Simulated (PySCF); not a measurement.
## A study: F6S, SMILES `FS(F)(F)(F)(F)F`

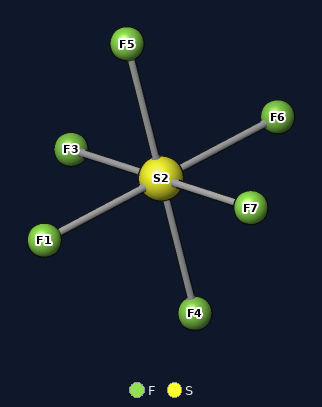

The molecule, with its atoms numbered as below. No frequency check shows the geometry to be a minimum.

Cartesian coordinates (Å):

```
F1      -1.0660   -0.5662    1.0353
S2       0.0001    0.0000   -0.0000
F3      -1.1423    0.1439   -1.0971
F4       0.2968   -1.4791   -0.5031
F5      -0.2970    1.4792    0.5031
F6       1.0662    0.5662   -1.0354
F7       1.1422   -0.1440    1.0972
```

### 1. Bonding charge

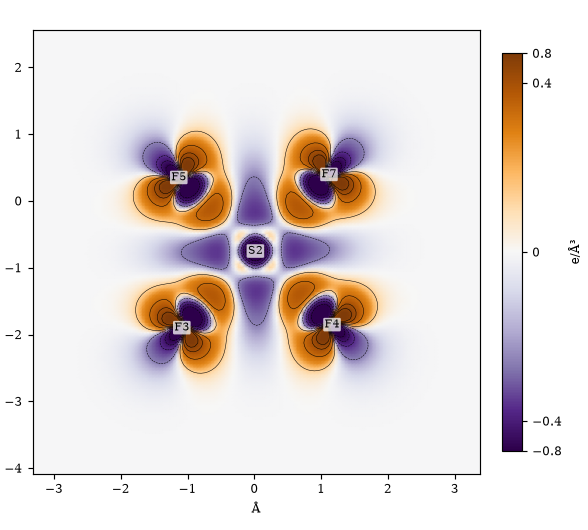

Deformation density (molecule less spherical, spin-averaged free atoms) in the plane of S2, F3, F4, F5 and F7; colour scale in e/Å³, logarithmic beyond ±0.1; orange: gain, purple: loss.

Computed with PySCF, B3LYP/def2-TZVP, geometry: GFN2-xTB.

Question: Describe the bonding that the map shows.

Answer: S2–F4, S2–F7, S2–F3 and S2–F5: +0.05 e/Å³ at the bond critical point (bond length 1.59 Å, Mayer order 1.1); up to 0.6 Å beside the axis the gain reaches +0.31 e/Å³. In all, 1.6 electrons gather in the regions of gain relative to the promolecule. A small or negative value marks a very polar bond, one between electron-rich atoms, whose free-atom densities already overlap strongly, a long bond to a heavier atom, or a closed-shell contact such as a hydrogen bond.

### 2. Bond critical points

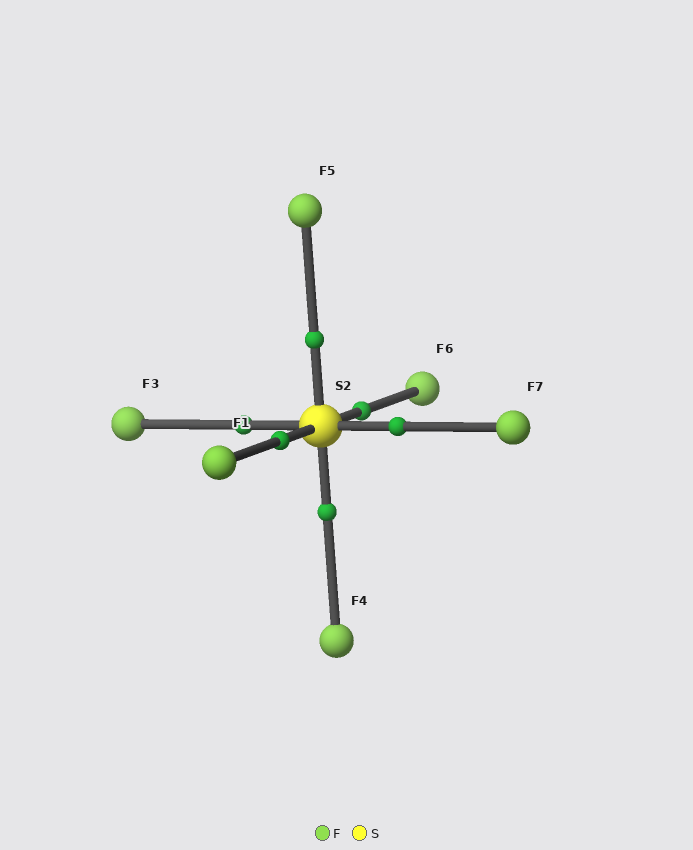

Molecular graph of the electron density (QTAIM): bond paths, bond critical points (green), ring points (magenta, if any); weak paths are dashed.

Question: How many critical points of each kind are there, and does the count close?

Answer: 7 nuclei, 6 bond, 0 ring and 0 cage critical points: 7 − 6 + 0 − 0 = 1, as the Poincaré–Hopf relation requires.

Question: Give the properties at the bond critical points.

Answer:
```tsv
bond	length (Å)	ρ (a.u.)	∇²ρ (a.u.)	ε	H (a.u.)
S2–F4 (6 alike)	1.590	0.223	−0.07	0.00	−0.267
```

Question: What kind of interaction is S2–F4?

Answer: Shared-shell (covalent): ρ = 0.223, ∇²ρ = −0.07, H = −0.267 a.u.

### 3. Local ionisation energy

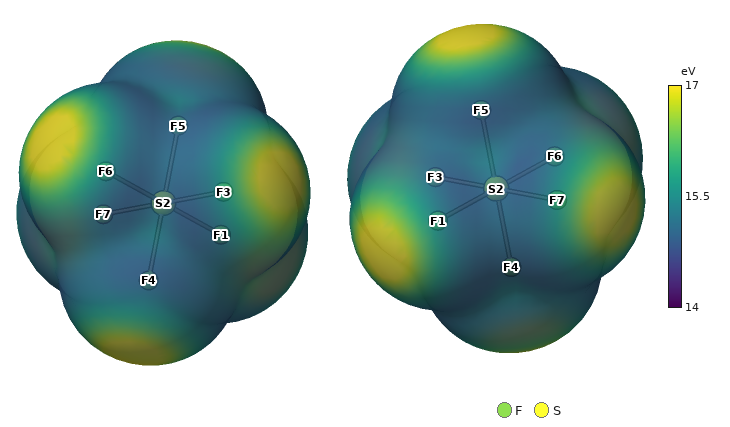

Average local ionisation energy on the surface of electron density 0.001 a.u. (back view left, front view right).

Question: Locate the minima of the map.

Answer: The lowest value is 14.9 eV, 1.7 Å from F3, and at like points elsewhere. For comparison, the highest occupied orbital lies at −12.1 eV.

### 4. Localised orbitals

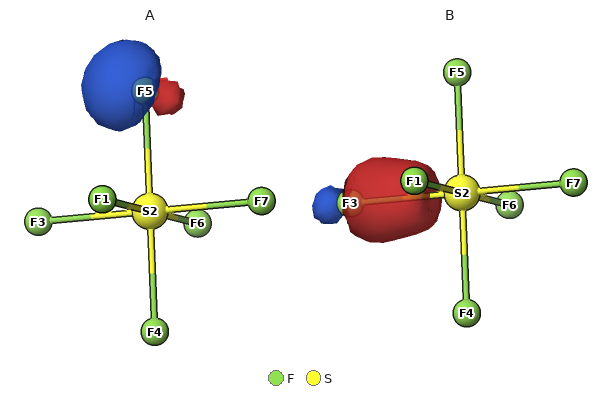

Foster–Boys orbitals, occupied; each surface holds about 70 % of the orbital's density. Energies are diagonal elements of the Fock matrix.

PySCF calculation, B3LYP/6-311G**, gas phase; geometry: GFN2-xTB.

Question: Name the orbitals, with their atomic make-up and energies.

Answer: By panel:
- A: lone pair on F5 (sp2.6-type) (F5 98 %; −18.8 eV)
- B: σ bond F3–S2 (F3 72 %, S2 26 %; −24.7 eV)

Question: How do all the valence pairs divide up?

Answer: 24 pairs: 18 lone pairs and 6 σ bonds.

Of two timed runs behind this (inputs of 7 atoms), the shorter took 6.9 s of wall time and the longer 12 s, on one thread of Intel Xeon 6975P-C (Granite Rapids). The hosts were shared, so the times are rough.
